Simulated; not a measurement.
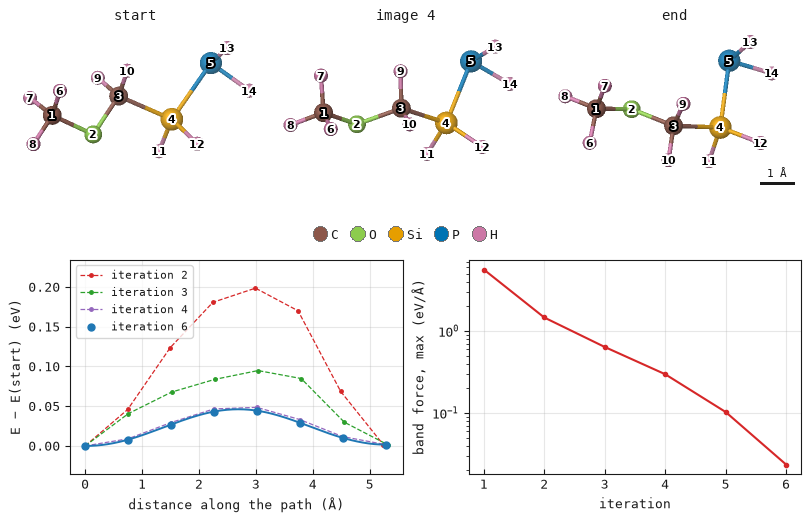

A nudged-elastic-band calculation for C2H9OPSi. Images are numbered from 0 (start) to 7 (end). The plot follows the band through its iterations. Style: ball-and-stick. Shown at a tilt.

Level of theory: RKS revPBE/STO-3G. Settings: 6 movable images; no climbing image; force threshold 0.05 eV/Å; iteration limit 60; starting path through a guess of the saddle point.

How did the profile develop, and is the result final?

Answer. The run is converged, with reservations. The band converged in 6 iterations. The largest component of the band force went from 5.6 to 0.023 eV/Å. No image climbed, so unless symmetry puts the highest image on the saddle point, the true maximum along this path can be higher. The first iteration put the highest image at 1.799 eV. The two ends have nearly the same energy, and the highest point, image 4, lies 0.044 eV above the start.

Limits of the set-up: STO-3G is a minimal basis, so the numbers are rough.

Cost: 97 s on 1 thread of Arm Neoverse V2, with other jobs on the host, peak memory 0.1 GiB.
